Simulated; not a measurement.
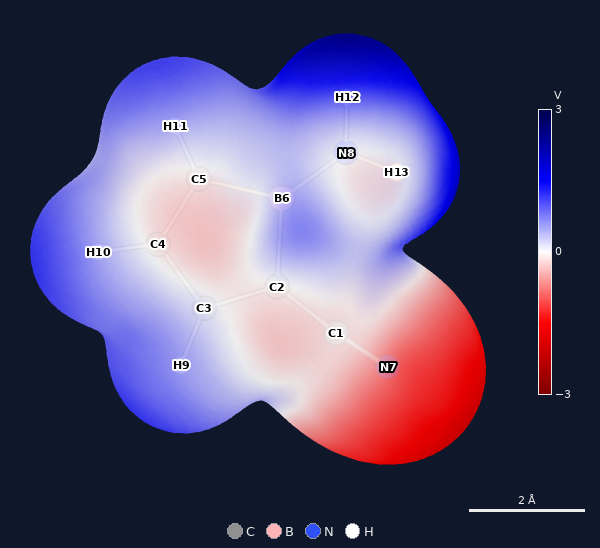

*C5H5BN2 (SMILES N#CC1=CC=CB1N). The electrostatic potential painted on the density surface at 0.002 e/bohr³, seen at a tilt; red is negative and blue positive.*

Geometry: B3LYP-D3(BJ)/def2-SVP.

Level of theory: isolated molecule in a Gaussian basis; Kohn-Sham density functional theory, functional PBE0.

Input file:

```
crystal:
  periodic: [false, false, false]
  atoms:
    - symbol: C
      position_ang: [-0.747232, 0.482413, 2.985463]
    - symbol: C
      position_ang: [-1.166623, 0.446206, 1.632781]
    - symbol: C
      position_ang: [-1.747129, 1.455957, 0.932506]
    - symbol: C
      position_ang: [-2.052509, 1.053097, -0.469096]
    - symbol: C
      position_ang: [-1.685805, -0.221714, -0.731104]
    - symbol: B
      position_ang: [-1.060092, -0.779121, 0.611588]
    - symbol: "N"
      position_ang: [-0.377530, 0.433676, 4.088661]
    - symbol: N
      position_ang: [-0.529129, -2.025222, 0.896968]
    - symbol: H
      position_ang: [-1.973567, 2.451224, 1.324518]
    - symbol: H
      position_ang: [-2.522240, 1.747402, -1.171671]
    - symbol: H
      position_ang: [-1.828504, -0.696999, -1.703549]
    - symbol: H
      position_ang: [-0.477573, -2.780986, 0.223523]
    - symbol: H
      position_ang: [-0.154233, -2.260807, 1.810570]
basis:
  gaussian:
    orbitals: def2-SVPD
total_charge: 0
hamiltonian:
  xc: {name: PBE0}
output: {forces: true, orbitals: {seedname: orbitals}}
```

Launched as:

```sh
dft run input.yaml --threads 2 --pin off --max-ram 5220MiB --events-out events.jsonl --progress --plain --runs-dir runs
```

> Describe the electrostatic potential map.

The most negative region (about −2.0 V, or −46 kcal/mol for a unit charge) lies over N7, the most positive (about +2.4 V, or +55 kcal/mol for a unit charge) over H12. N7 is a likely acceptor of a hydrogen bond.

> What dipole moment does the calculation give?

Its dipole moment is 4.72 D.

The run behind this (13 atoms in its input) needed 6.9 s of wall time on 2 threads of Arm Neoverse V2. The host was shared, so the time is rough. The program was a development build.
